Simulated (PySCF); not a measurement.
```tsv
atom	x (Å)	y (Å)	z (Å)
Zn	0.0000	0.0000	-0.7217
Cl	0.0000	0.0000	1.3193
```

Level of theory: PBE0/cc-pVDZ(-PP), non-relativistic Hamiltonian with scalar-relativistic core potentials where named, at a bond length of 2.041 Å (PySCF 2.14.0).

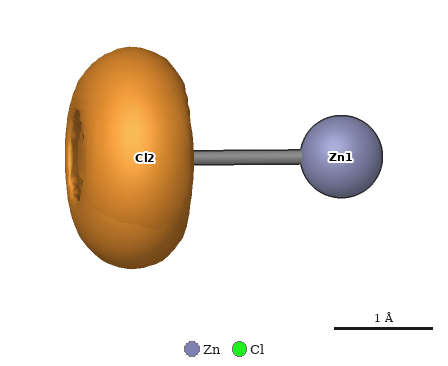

ZnCl (charge +1). Isosurface of the ELF at 0.85 (orange), seen from one side. Core shells and regions of very low density are left out.

> Where are the electrons localised?

At this value the surface marks out one region wrapped around Cl (its valence shell).

Values along some short contacts:
Zn–Cl (2.04 Å): the ELF peaks at about 0.75 in the valence shell of Cl, 0.8 Å from its nucleus, and is about 0.45 at the midpoint.
